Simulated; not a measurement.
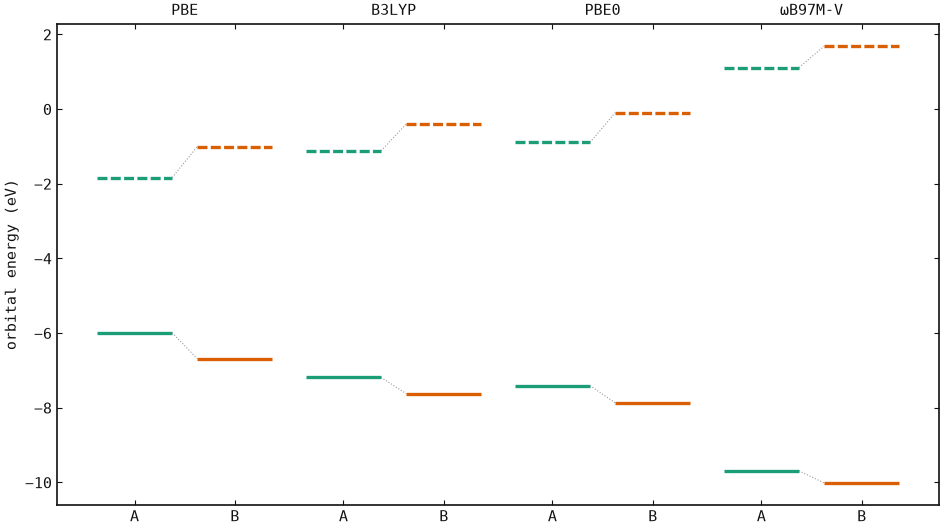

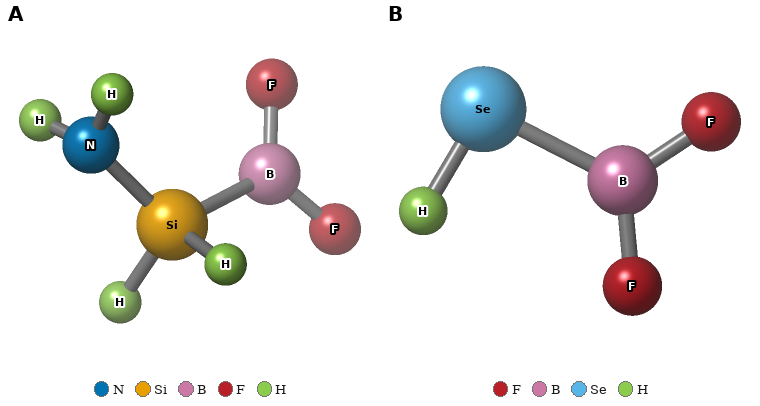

One change: A, BSiNH₄F₂ (SMILES N[SiH2]B(F)F), becomes B, BHSeF₂ (SMILES FB(F)[SeH]). SiNH₄ (bound through Si) on B is replaced by SeH. HOMO (solid) and LUMO (dashed) computed in def2-TZVPP at PBE0-D4/def2-TZVP geometries, both minima by their frequencies, gas phase. Empty levels above zero depend strongly on the basis.

Q: What does the change do to HOMO and LUMO?

A: PBE: the HOMO falls by 0.69 eV, the LUMO rises by 0.83 eV, and the separation goes from 4.16 to 5.68 eV. B3LYP: the HOMO falls by 0.44 eV, the LUMO rises by 0.72 eV, and the separation goes from 6.07 to 7.22 eV. PBE0: the HOMO falls by 0.47 eV, the LUMO rises by 0.79 eV, and the separation goes from 6.51 to 7.77 eV. ωB97M-V: the HOMO falls by 0.32 eV, the LUMO rises by 0.57 eV, and the separation goes from 10.80 to 11.70 eV.

Q: Do the functionals agree on the effect?

A: They agree on the direction for both levels; the HOMO shift lies between −0.69 and −0.32 eV and the LUMO shift between 0.57 and 0.83 eV, while the separations themselves differ by up to 6.6 eV between functionals.

Known limits of this run: one conformer of each flexible molecule.
